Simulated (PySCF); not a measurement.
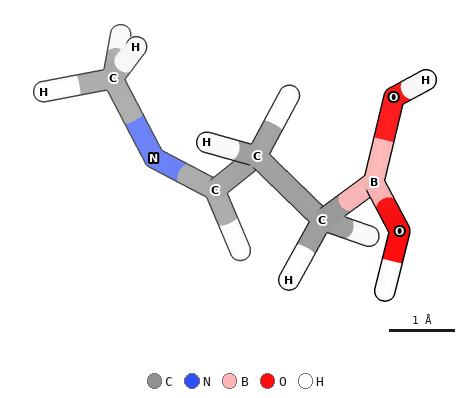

*The structure (stick view, seen at a tilt).*

Run report: C4H10BNO2, NMR shielding calculation

- system: C4H10BNO2
- method: GIAO PBE0/ANO-RCC-VDZP NMR shielding, non-relativistic, gas phase (PySCF 2.14.0)

The geometry comes from this level: GFN2-xTB. Figures and captions count atoms from 1; the log counts them from 0 in places.

### Input
```
{"job": {"kind": "nmr", "xc": "PBE0", "basis": "ANO-RCC-VDZP", "pop": true}, "charge": 0, "multiplicity": 1}
C      3.144324    -0.194989     0.346673
N      2.522890     0.106111    -0.908222
C      1.278177     0.166516    -1.060231
C      0.180506    -0.036229    -0.051425
C     -1.206001     0.271556    -0.621920
B     -2.399632    -0.066658     0.393924
O     -2.280118    -1.131221     1.211412
O     -3.550331     0.659042     0.465305
H      2.458490    -0.357101     1.184380
H      3.820915     0.627335     0.585092
H      3.753427    -1.089007     0.204238
H      0.952094     0.397624    -2.071117
H      0.365683     0.599979     0.818723
H      0.199779    -1.071807     0.298863
H     -1.237921     1.318632    -0.935765
H     -1.345007    -0.326972    -1.526684
H     -3.043204    -1.279575     1.771577
H     -3.622830     1.413080    -0.116479
```

The first line tells a small driver script what to run in PySCF; the rest is the geometry in Å.

Machine: 1 CPU thread, shared host.

Command:
```bash
OMP_NUM_THREADS=1 python <driver script> task.json out
```

### Log
```
coarse grid: 14864 points
cycle   1  E = -388.1040932370  dE =  1.036e+00  |g| = 8.839e-01  |ddm| = 5.739e+00
cycle   2  E = -387.9531859232  dE =  1.509e-01  |g| = 1.264e+00  |ddm| = 1.666e+00
cycle   3  E = -388.2637841853  dE = -3.106e-01  |g| = 1.228e-01  |ddm| = 9.573e-01
cycle   4  E = -388.2665170543  dE = -2.733e-03  |g| = 6.095e-02  |ddm| = 1.678e-01
cycle   5  E = -388.2672861722  dE = -7.691e-04  |g| = 1.981e-02  |ddm| = 7.212e-02
cycle   6  E = -388.2673706232  dE = -8.445e-05  |g| = 3.882e-03  |ddm| = 2.093e-02
cycle   7  E = -388.2673739091  dE = -3.286e-06  |g| = 7.326e-04  |ddm| = 3.611e-03
final grid: 143168 points
cycle   8  E = -388.2582549739  dE = -6.149e-05  |g| = 9.235e-03  |ddm| = 5.590e-02
cycle   9  E = -388.2582456169  dE =  9.357e-06  |g| = 1.147e-02  |ddm| = 1.843e-02
cycle  10  E = -388.2582755045  dE = -2.989e-05  |g| = 1.172e-03  |ddm| = 1.005e-02
cycle  11  E = -388.2582757823  dE = -2.778e-07  |g| = 2.183e-04  |ddm| = 1.053e-03
cycle  12  E = -388.2582757896  dE = -7.329e-09  |g| = 1.206e-04  |ddm| = 2.900e-04
cycle  13  E = -388.2582757926  dE = -2.994e-09  |g| = 4.357e-05  |ddm| = 1.526e-04
cycle  14  E = -388.2582757930  dE = -4.013e-10  |g| = 7.845e-06  |ddm| = 4.072e-05
```

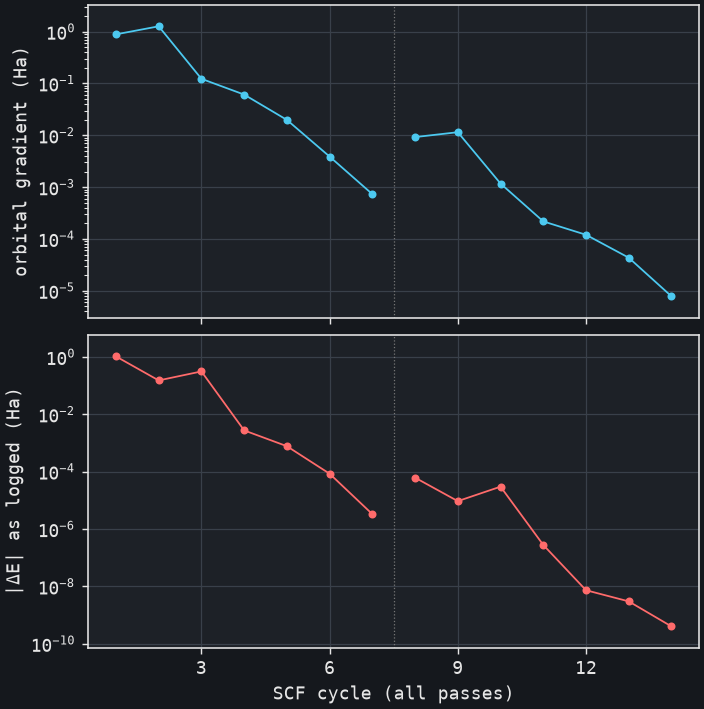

*Convergence of the self-consistent field: orbital gradient and size of the energy change against the SCF cycle. The dotted line marks the change from a coarse to the final integration grid.*

The first 7 cycles use a coarse grid, the final grid takes over at cycle 8, and the field converges after 14 cycles in all.

```
converged SCF energy = -388.2582757930

GIAO shielding tensors (ppm)
atom      isotropic    diamagn.    paramagn.     s11        s22        s33       span
  0 C      149.972     243.406     -93.434    128.771    142.591    178.553     49.783
  1 N      -98.485     318.988    -417.473   -444.919   -125.002    274.467    719.386
  2 C       21.578     251.092    -229.514    -77.556     38.655    103.635    181.191
  3 C      165.193     247.125     -81.932    155.384    167.017    173.178     17.794
  4 C      174.621     241.437     -66.815    163.433    173.180    187.251     23.818
  5 B       75.207     198.425    -123.219     55.194     73.367     97.058     41.864
  6 O      222.600     369.198    -146.599    124.828    257.721    285.249    160.421
  7 O      208.777     378.000    -169.223    106.391    256.698    263.243    156.852
  8 H       28.258      33.047      -4.790     23.995     29.757     31.021      7.026
  9 H       28.295      28.680      -0.385     25.721     26.737     32.427      6.706
 10 H       28.279      28.574      -0.295     25.801     26.678     32.358      6.558
 11 H       24.090      32.386      -8.295     21.342     22.587     28.342      7.000
 12 H       29.557      34.824      -5.267     24.133     30.632     33.907      9.774
 13 H       29.454      34.070      -4.615     23.532     31.611     33.220      9.688
 14 H       31.079      33.056      -1.977     26.827     30.293     36.117      9.289
 15 H       30.681      31.662      -0.980     27.258     28.958     35.828      8.571
 16 H       27.224      32.449      -5.226     21.592     21.950     38.129     16.537
 17 H       27.052      33.909      -6.858     21.032     23.486     36.637     15.605
```

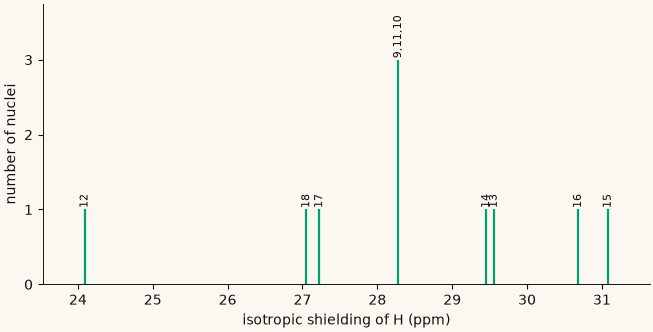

*Isotropic shieldings of the hydrogen nuclei in this fixed geometry, labelled by atom number; shielding grows to the right, so chemical shift grows to the left.*

The least shielded is H12 (24.1 ppm), the most shielded H15 (31.1 ppm).

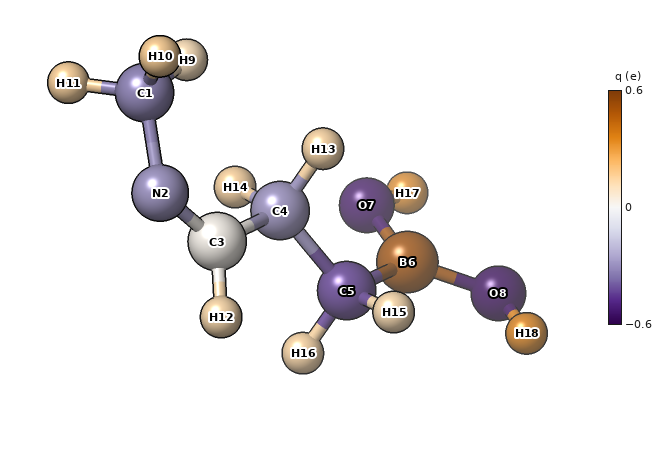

*IAO charges, as the colour of each atom (ball-and-stick view, seen at a tilt; atoms are numbered from 1 in the order of the input).*

By element: C −0.44 to +0.02, N −0.28, B +0.53, O −0.57 to −0.56 and H +0.11 to +0.38 e.

### Summary

| quantity | value |
| --- | --- |
| outcome | converged |
| total energy | −388.258276 hartree |
| HOMO | −6.55 eV |
| LUMO | 0.05 eV |
| dipole moment | 2.39 D |
| isotropic shielding, C | 21.6 to 174.6 ppm |
| isotropic shielding, N | −98.5 ppm |
| isotropic shielding, B | 75.2 ppm |
| isotropic shielding, O | 208.8 to 222.6 ppm |
| isotropic shielding, H | 24.1 to 31.1 ppm |
| wall time | 78 s |
| peak memory | 0.82 GiB |

Settings chosen away from the usual ones: PBE0/ANO-RCC-VDZP.

Hardware used: one thread of Arm Neoverse N1. The machine was shared with other jobs.
